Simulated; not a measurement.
# Simulated STM of W2CS2 MXene, 2 layers, AB, part 3 of 3

Wanted: filled- and empty-state images of W2CS2 MXene, 2 layers, AB.

Plane-wave DFT, PBE-D4, built-in PAW (the session's first sound run).

So far, work function, upper face (eV): step 3 (band densities for the images) 5.06.

**4. Another functional: hamiltonian.xc = "lda"**

This step: plane-wave DFT, LDA, built-in PAW; Tersoff-Hamann images, but for the change named below.

The geometry is kept and the functional is LDA; other changes against the main runs: but for the change named below files and no dispersion term, which doesn't act on the electrons.

Contents of input.yaml:

```yaml
crystal:
  lattice:
    - [3.2447566951, 0.0, 0.0]
    - [-1.6223783475, 2.810041727, 0.0]
    - [0.0, 0.0, 31.1544986519]
  atoms:
    - { symbol: S, position: [0.3333333333, 0.6666666667, 0.2728337918] }
    - { symbol: W, position: [0.6666666667, 0.3333333333, 0.3248145608] }
    - { symbol: C, position: [0.0, 0.0, 0.3589607171] }
    - { symbol: W, position: [0.3333333333, 0.6666666667, 0.3931296907] }
    - { symbol: S, position: [0.6666666667, 0.3333333333, 0.4450537736] }
    - { symbol: S, position: [0.6666666667, 0.3333333333, 0.5549462264] }
    - { symbol: W, position: [0.0, 0.0, 0.6068703093] }
    - { symbol: C, position: [0.3333333333, 0.6666666667, 0.6410392829] }
    - { symbol: W, position: [0.6666666667, 0.3333333333, 0.6751854392] }
    - { symbol: S, position: [0.0, 0.0, 0.7271662082] }
kpoints:
  mp_grid: { grid: [24, 24, 1] }
hamiltonian:
  xc: lda
scf:
  occupations: { method: fermi_dirac, width: 0.05 }
  convergence: { dr2_threshold: 1.0e-09 }
  n_extra_bands: 18
efield:
  axis: 3
  dipole_correction: true
  ramp_position: 0.97
  ramp_width: 0.06
output:
  band_densities: [{ e_range: [-2.0, 0] }, { e_range: [0, 2.0] }]
  write_potential: true
  write_density: true
  volumetric_format: npy
```

On the command line:

```console
dft run input.yaml --threads 4 --pin off --max-ram 6144MiB --backend cpu --events-out ev --progress --plain --runs-dir out
```

Numbers of over 12 decimals in the logs are rounded to 6 here.

Log:

```text
[...]
Crystal: 10 atoms, lattice volume = 284.064 Å³
Basis set: ecut = 420 eV, 5697 PW (Γ)
Bands: 62, of which v1, the nominal top of the filled ones, is band 44 counted from 1 (43 counted from 0)
Symmetry: 6 space group operations
k-points: 61 of 576 (time reversal used)
[...]
SCF iter   1: F=—  HF=-44487.021243 eV  |F-HF|=—  |Δ(HF+E_count)|=         —  Δρ=6.01e-3  dr2=9.12e-2  ethr=1.77e-3  p=0.000 e·Å  D=7.08e-14 V/Å  ΔV_dip=-0.00 eV  dr2_dipole=1.35e-6  V_vac-E_F(+/−)=5.58/5.58 eV  ⟨swp⟩=8.3  Hψ=20091  notcnv=0  defer=185
[...]
SCF iter   8: F=-44487.005269 eV  HF=-44487.005269 eV  |F-HF|=1.09e-9  |Δ(HF+E_count)|=   2.05e-8  Δρ=4.91e-7  dr2=6.70e-10  ethr=1.14e-12  p=0.000 e·Å  D=1.71e-8 V/Å  ΔV_dip=-0.00 eV  dr2_dipole=2.90e-14  V_vac-E_F(+/−)=5.32/5.32 eV  ⟨swp⟩=13.0  Hψ=19284  notcnv=0
SCF 1 converged in 8 iterations: F = -44487.005269 eV  dr2 = 6.70e-10
[...]
SCF converged after 8 iterations
Free energy (F): -44487.005269 eV
[...]
Internal energy: -44486.977392 eV  (E = F + TS)
E sigma→0 (E₀):  -44486.991330 eV
Entropy (-TS):   -0.027877 eV (-2.788 meV/atom)
Fermi energy:    4.976673 eV
Dipole field:    D = 0.000000 V/Å  (p = 0.000000 e·Å, saw-weighted, corrected)
Work function:   Φ+ = 5.3179 eV   Φ− = 5.3179 eV
[...]
--- Band table (eV; the first three rows and the last of 61) ---
  k-point 0: bands = [... 40 lower, 3.8645, 4.0379, 4.3860, 4.3860, 4.4219, 4.4219, 5.7163, 5.7163, ... 14 higher]
  k-point 1: bands = [... 40 lower, 3.7281, 3.8666, 4.4038, 4.4392, 4.4590, 4.5353, 5.7217, 5.7256, ... 14 higher]
  k-point 2: bands = [... 40 lower, 3.4399, 3.5568, 4.4242, 4.4582, 4.5839, 4.6977, 5.7389, 5.7532, ... 14 higher]
  k-point 60: bands = [... 40 lower, 4.1341, 4.2507, 4.2507, 4.3675, 4.4967, 4.4967, 6.5617, 6.6456, ... 14 higher]
--- Band densities, each state counted as filled ---
  window                                       electrons  max residual (eV)  cut levels
  e_range: [-2, 0]                              6.562500             7.4e-6           0
  e_range: [0, 2]                              14.027778             3.4e-4           0
```

Run time: 41 s. Hardware: 4 threads of Arm Neoverse V1, shared host; peak memory 1.4 GiB; 2.7 min of CPU time.

This step gave:

- energy at zero smearing: -44486.9913 eV
- work function, upper face: 5.318 eV
- dipole along the normal: 3.29e-7 e·Å
- decay constant at -2 V: 1.375 Å⁻¹
- decay constant at +2 V: 1.142 Å⁻¹

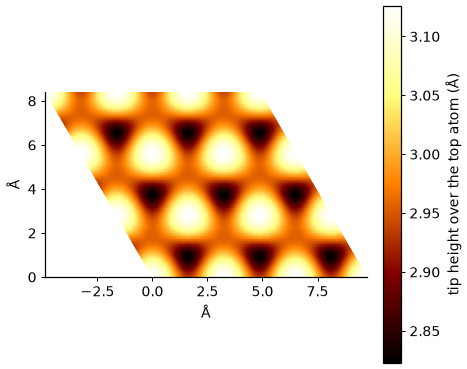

Tip height over the top atom over a1 and a2. Constant current at the density 4.914e-05 e/Å^3, sample bias -2 V. The cell is repeated, with its origin at the lower left corner.

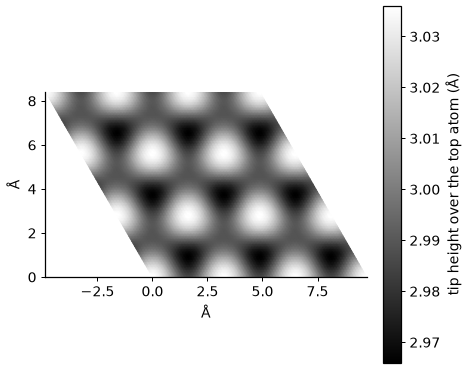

Tip height over the top atom over a1 and a2. Constant current at the density 2.447e-04 e/Å^3, sample bias +2 V. The cell is repeated, with its origin at the lower left corner.

The work function comes to 5.32 eV, +0.26 eV from the first level.

**5. Another functional: hamiltonian.xc = "rpbe"**

This step: plane-wave DFT, RPBE, built-in PAW; Tersoff-Hamann images, but for the change named below.

The geometry is kept and the functional is RPBE; other changes against the main runs: but for the change named below files and no dispersion term, which doesn't act on the electrons.

Changes to input.yaml since step 4:

```diff
@@ -19,3 +19,3 @@
 hamiltonian:
-  xc: lda
+  xc: rpbe
 scf:
```

Log:

```text
[...]
Crystal: 10 atoms, lattice volume = 284.064 Å³
Basis set: ecut = 420 eV, 5697 PW (Γ)
Bands: 62, of which v1, the nominal top of the filled ones, is band 44 counted from 1 (43 counted from 0)
Symmetry: 6 space group operations
k-points: 61 of 576 (time reversal used)
[...]
SCF iter   1: F=—  HF=-45719.444589 eV  |F-HF|=—  |Δ(HF+E_count)|=         —  Δρ=5.43e-3  dr2=1.90e-1  ethr=1.77e-3  p=0.000 e·Å  D=7.08e-14 V/Å  ΔV_dip=-0.00 eV  dr2_dipole=6.76e-7  V_vac-E_F(+/−)=5.10/5.10 eV  ⟨swp⟩=7.9  Hψ=19616  notcnv=0  defer=178
[...]
SCF iter   9: F=-45719.437736 eV  HF=-45719.437736 eV  |F-HF|=1.60e-10  |Δ(HF+E_count)|=   3.14e-9  Δρ=1.66e-7  dr2=2.36e-10  ethr=1.14e-12  p=0.000 e·Å  D=8.75e-8 V/Å  ΔV_dip=-0.00 eV  dr2_dipole=7.02e-14  V_vac-E_F(+/−)=4.96/4.96 eV  ⟨swp⟩=14.8  Hψ=16637  notcnv=0
SCF 1 converged in 9 iterations: F = -45719.437736 eV  dr2 = 2.36e-10
[...]
SCF converged after 9 iterations
Free energy (F): -45719.437736 eV
[...]
Internal energy: -45719.410919 eV  (E = F + TS)
E sigma→0 (E₀):  -45719.424327 eV
Entropy (-TS):   -0.026817 eV (-2.682 meV/atom)
Fermi energy:    5.364426 eV
Dipole field:    D = -0.000000 V/Å  (p = -0.000000 e·Å, saw-weighted, corrected)
Work function:   Φ+ = 4.9595 eV   Φ− = 4.9595 eV
[...]
--- Band table (eV; the first three rows and the last of 61) ---
  k-point 0: bands = [... 40 lower, 4.2609, 4.4145, 4.6775, 4.6775, 4.7125, 4.7125, 6.1208, 6.1208, ... 14 higher]
  k-point 1: bands = [... 40 lower, 4.1004, 4.2158, 4.6987, 4.7333, 4.7787, 4.8556, 6.1261, 6.1300, ... 14 higher]
  k-point 2: bands = [... 40 lower, 3.7927, 3.8889, 4.7289, 4.7620, 4.9331, 5.0402, 6.1428, 6.1571, ... 14 higher]
  k-point 60: bands = [... 40 lower, 4.5191, 4.6278, 4.6278, 4.7397, 4.8838, 4.8838, 6.9711, 7.0468, ... 14 higher]
--- Band densities, each state counted as filled ---
  window                                       electrons  max residual (eV)  cut levels
  e_range: [-2, 0]                              6.166667             6.5e-6           0
  e_range: [0, 2]                              14.027778             4.9e-4           0
```

Run time: 41 s. Hardware: 4 threads; peak memory 1.4 GiB; 2.7 min of CPU time.

This step gave:

* energy at zero smearing: -45719.4243 eV
* work function, upper face: 4.960 eV
* dipole along the normal: -3.32e-7 e·Å
* decay constant at -2 V: 1.315 Å⁻¹
* decay constant at +2 V: 1.082 Å⁻¹

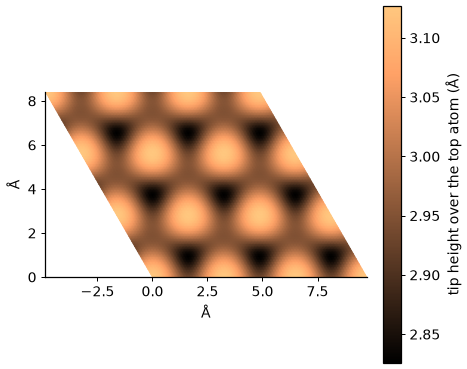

Tip height over the top atom over a1 and a2. Constant current at the density 5.257e-05 e/Å^3, sample bias -2 V. The cell is repeated, with its origin at the lower left corner.

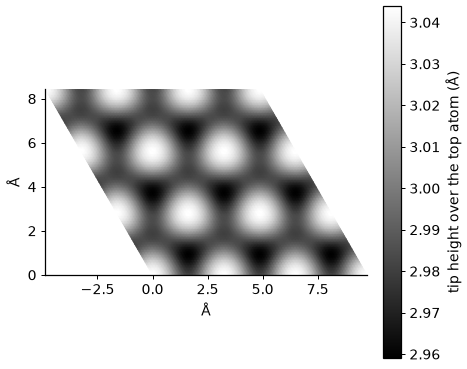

Tip height over the top atom over a1 and a2. Constant current at the density 2.907e-04 e/Å^3, sample bias +2 V. The cell is repeated, with its origin at the lower left corner.

The work function comes to 4.96 eV, -0.10 eV from the first level.

**6. The same run with other settings**

This step: plane-wave DFT, PBE-D4, built-in PAW; Tersoff-Hamann images.

A run with a changed input: it repeats the earlier run that gave the images with kpoints.mp_grid.grid from [24, 24, 1] to [6, 6, 1]; its output block differs too.

Changes to input.yaml since step 5:

```diff
@@ -17,5 +17,6 @@
 kpoints:
-  mp_grid: { grid: [24, 24, 1] }
+  mp_grid: { grid: [6, 6, 1] }
 hamiltonian:
-  xc: rpbe
+  xc: pbe
+  dispersion: d4
 scf:
```

Log:

```text
[...]
Crystal: 10 atoms, lattice volume = 284.064 Å³
Basis set: ecut = 420 eV, 5697 PW (Γ)
Bands: 62, of which v1, the nominal top of the filled ones, is band 44 counted from 1 (43 counted from 0)
Symmetry: 6 space group operations
k-points: 7 of 36 (time reversal used)
[...]
SCF iter   1: F=—  HF=-45656.375580 eV  |F-HF|=—  |Δ(HF+E_count)|=         —  Δρ=5.47e-3  dr2=1.25e-1  ethr=1.77e-3  p=0.000 e·Å  D=7.08e-14 V/Å  ΔV_dip=-0.00 eV  dr2_dipole=4.30e-6  V_vac-E_F(+/−)=5.40/5.40 eV  ⟨swp⟩=7.7  Hψ=2199  notcnv=0  defer=21
[...]
SCF iter   8: F=-45656.366645 eV  HF=-45656.366645 eV  |F-HF|=9.68e-10  |Δ(HF+E_count)|=   8.59e-9  Δρ=4.81e-7  dr2=4.61e-10  ethr=1.14e-12  p=0.000 e·Å  D=1.55e-8 V/Å  ΔV_dip=-0.00 eV  dr2_dipole=2.50e-12  V_vac-E_F(+/−)=5.20/5.20 eV  ⟨swp⟩=15.0  Hψ=2121  notcnv=0
SCF 1 converged in 8 iterations: F = -45656.366645 eV  dr2 = 4.61e-10
[...]
SCF converged after 8 iterations
Free energy (F): -45656.366645 eV
[...]
Internal energy: -45656.332280 eV  (E = F + TS)
E sigma→0 (E₀):  -45656.349462 eV
Entropy (-TS):   -0.034366 eV (-3.437 meV/atom)
Fermi energy:    5.099722 eV
Dipole field:    D = -0.000002 V/Å  (p = -0.000003 e·Å, saw-weighted, corrected)
Work function:   Φ+ = 5.2044 eV   Φ− = 5.2044 eV
[...]
--- Band table (eV; the first three rows and the last of 7) ---
  k-point 0: bands = [... 40 lower, 4.1821, 4.3411, 4.6061, 4.6061, 4.6414, 4.6414, 6.0497, 6.0497, ... 14 higher]
  k-point 1: bands = [... 40 lower, 3.0508, 3.2243, 4.6337, 4.6613, 5.1245, 5.2678, 6.2188, 6.2384, ... 14 higher]
  k-point 2: bands = [... 40 lower, 2.9396, 2.9685, 5.0174, 5.0257, 5.6482, 5.7983, 6.4769, 6.5441, ... 14 higher]
  k-point 6: bands = [... 40 lower, 4.4482, 4.5580, 4.5580, 4.6721, 4.8097, 4.8097, 6.9011, 6.9794, ... 14 higher]
--- Band densities, each state counted as filled ---
  window                                       electrons  max residual (eV)  cut levels
  e_range: [-2, 0]                              6.833333             3.3e-6           0
  e_range: [0, 2]                              13.277778             4.2e-4           0
```

Run time: 4.5 s. Hardware: 4 threads; peak memory 0.71 GiB; 17 s of CPU time.

```csv
quantity,this run,earlier run,difference
"work function, upper face (eV)",5.204,5.059,0.15
decay constant at -2 V (Å⁻¹),1.476,1.331,0.14
"corrugation at -2 V, setpoint from 3 Å (Å)",0.4238,0.3034,0.12
decay constant at +2 V (Å⁻¹),1.099,1.100,-0.0011
"corrugation at +2 V, setpoint from 3 Å (Å)",0.07937,0.08314,-0.0038
```

What moves beyond 0.01 in its unit (for the dipole 0.5 % and 5e-5 e·Å, for corrugations under 0.1 Å a tenth of their size): work function, upper face (+0.145 eV), decay constant at -2 V (+0.144 Å⁻¹) and corrugation at -2 V, setpoint from 3 Å (+0.12 Å).

The change shows in the results, which are not taken further.

**7. Varying the input: efield.amplitude = -0.2 and efield.ramp_width = 0.04**

Another changed input: it repeats the earlier run that gave the images with efield.amplitude to -0.2 and efield.ramp_width from 0.06 to 0.04; its output block differs too.

Changes to input.yaml since step 6:

```diff
@@ -17,3 +17,3 @@
 kpoints:
-  mp_grid: { grid: [6, 6, 1] }
+  mp_grid: { grid: [24, 24, 1] }
 hamiltonian:
@@ -29,3 +29,4 @@
   ramp_position: 0.97
-  ramp_width: 0.06
+  ramp_width: 0.04
+  amplitude: -0.2
 output:
```

Log:

```text
[...]
Crystal: 10 atoms, lattice volume = 284.064 Å³
Basis set: ecut = 420 eV, 5697 PW (Γ)
Bands: 62, of which v1, the nominal top of the filled ones, is band 44 counted from 1 (43 counted from 0)
Symmetry: 6 space group operations
k-points: 61 of 576 (time reversal used)
[...]
SCF iter   1: F=—  HF=-45661.321602 eV  |F-HF|=—  |Δ(HF+E_count)|=         —  Δρ=6.74e-2  dr2=2.01e1  ethr=3.10e-3  p=-0.165 e·Å  D=-1.05e-1 V/Å  ΔV_dip=3.26 eV  dr2_dipole=1.48e-3  V_vac-E_F(+/−)=4.97/7.58 eV  ⟨swp⟩=8.4  Hψ=20126  notcnv=0  defer=110
[...]
SCF iter  10: F=-45656.402365 eV  HF=-45656.402365 eV  |F-HF|=1.24e-10  |Δ(HF+E_count)|=   2.52e-9  Δρ=3.19e-7  dr2=2.43e-10  ethr=1.14e-12  p=-0.162 e·Å  D=-1.03e-1 V/Å  ΔV_dip=3.21 eV  dr2_dipole=1.58e-14  V_vac-E_F(+/−)=3.74/6.40 eV  ⟨swp⟩=15.9  Hψ=17976  notcnv=0
SCF 1 converged in 10 iterations: F = -45656.402365 eV  dr2 = 2.43e-10
[...]
SCF converged after 10 iterations
Free energy (F): -45656.402365 eV
[...]
Internal energy: -45656.375242 eV  (E = F + TS)
E sigma→0 (E₀):  -45656.388804 eV
Entropy (-TS):   -0.027123 eV (-2.712 meV/atom)
Fermi energy:    5.231888 eV
Dipole field:    D = -0.103194 V/Å  (p = -0.161997 e·Å, saw-weighted, corrected)
Work function:   not extracted (applied field tilts the vacuum); planar V_es + V_field profile in the machine report
[...]
--- Band table (eV; the first three rows and the last of 61) ---
  k-point 0: bands = [... 40 lower, 4.1278, 4.2879, 4.5665, 4.5665, 4.6064, 4.6064, 5.9827, 5.9827, ... 14 higher]
  k-point 1: bands = [... 40 lower, 3.9736, 4.0959, 4.5870, 4.6265, 4.6612, 4.7409, 5.9889, 5.9982, ... 14 higher]
  k-point 2: bands = [... 40 lower, 3.6705, 3.7726, 4.6153, 4.6531, 4.8080, 4.9197, 6.0069, 6.0240, ... 14 higher]
  k-point 60: bands = [... 40 lower, 4.3867, 4.4897, 4.5067, 4.6123, 4.7427, 4.7577, 6.8352, 6.9064, ... 14 higher]
--- Band densities, each state counted as filled ---
  window                                       electrons  max residual (eV)  cut levels
  e_range: [-2, 0]                              6.208333             6.7e-6           0
  e_range: [0, 2]                              13.986111             4.8e-4           0
```

It took 46 s on 4 threads; peak memory 1.4 GiB.

This step gave:

| Property | Result |
| --- | --- |
| energy at zero smearing | -45656.3888 eV |
| dipole along the normal | -0.1620 e·Å |
| decay constant at -2 V | 1.248 Å⁻¹ |
| decay constant at +2 V | 1.003 Å⁻¹ |

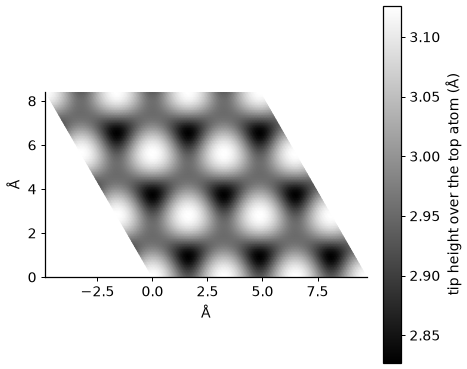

Tip height over the top atom over a1 and a2. Constant current at the density 5.636e-05 e/Å^3, sample bias -2 V. The cell is repeated, with its origin at the lower left corner.

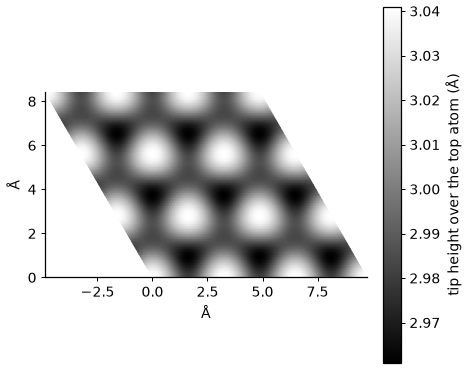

Tip height over the top atom over a1 and a2. Constant current at the density 3.166e-04 e/Å^3, sample bias +2 V. The cell is repeated, with its origin at the lower left corner.

```csv
quantity,this run,earlier run,difference
dipole along the normal (e·Å),-0.1620,6.03e-9,-0.16
decay constant at -2 V (Å⁻¹),1.248,1.331,-0.083
"corrugation at -2 V, setpoint from 3 Å (Å)",0.3008,0.3034,-0.0027
decay constant at +2 V (Å⁻¹),1.003,1.100,-0.097
"corrugation at +2 V, setpoint from 3 Å (Å)",0.08134,0.08314,-0.0018
```

The applied field differs between the two, so the dipoles differ in any case.

Besides the dipole, what moves beyond 0.01 in its unit (for the dipole 0.5 % and 5e-5 e·Å, for corrugations under 0.1 Å a tenth of their size): decay constant at +2 V (-0.0972 Å⁻¹) and decay constant at -2 V (-0.083 Å⁻¹).

**8. Summary of results**

```yaml
work_function: 5.06 eV
filled_states_sample_bias_minus_1p2_v_setpoint_the_mean_density_at_3_a: corrugation 0.22 Å, highest over S
filled_states_sample_bias_minus_1p2_v_setpoint_the_mean_density_at_5_a: corrugation 0.027 Å, highest over S
filled_states_sample_bias_minus_2_v_setpoint_the_mean_density_at_3_a: corrugation 0.30 Å, highest over S
filled_states_sample_bias_minus_2_v_setpoint_the_mean_density_at_5_a: corrugation 0.047 Å, highest over S
filled_states_sample_bias_minus_2p8_v_setpoint_the_mean_density_at_3_a: corrugation 0.31 Å, highest over S
filled_states_sample_bias_minus_2p8_v_setpoint_the_mean_density_at_5_a: corrugation 0.049 Å, highest over S
empty_states_sample_bias_plus_1p2_v_setpoint_the_mean_density_at_3_a: corrugation 0.100 Å, highest over S
empty_states_sample_bias_plus_1p2_v_setpoint_the_mean_density_at_5_a: corrugation 0.013 Å, highest over S
empty_states_sample_bias_plus_2_v_setpoint_the_mean_density_at_3_a: corrugation 0.083 Å, highest over S
empty_states_sample_bias_plus_2_v_setpoint_the_mean_density_at_5_a: corrugation 0.0070 Å, too flat to name a site
empty_states_sample_bias_plus_2p8_v_setpoint_the_mean_density_at_3_a: corrugation 0.071 Å, highest 1.9 Å off the nearest upper atom (S)
empty_states_sample_bias_plus_2p8_v_setpoint_the_mean_density_at_5_a: corrugation 0.013 Å, highest 1.9 Å off the nearest upper atom (S)
```

The bright spots lie over S in the filled states and over S or, by bias and height, over a site between the upper atoms in the empty states, with corrugations from 0.0070 to 0.31 Å. Between 3 and 5 Å the density falls as exp(−2κz) with κ from 1.08 to 1.38 Å⁻¹, so the current drops by a factor of 8.7 to 16 per ångström. The Tersoff-Hamann model takes an s-wave tip and leaves out forces between tip and sample. The main runs have no spin polarisation; a magnetic state could lie lower and would change these results. Spin-orbit coupling is left out, which matters for the bands of elements this heavy. The MXene's terminations sit over the metal atoms of its far layer; the site over carbon or nitrogen, which some compounds prefer, was not run.

[Logs are printed without paths, hosts, clocks, repeated set-up lines and the standing remarks that a program may print on its own settings, such as how far it seeks lower states.]

[Hosts, paths, dates, database ids (printed as entryN), source tags and the programs' standing remarks are cut or masked in the printed files.]
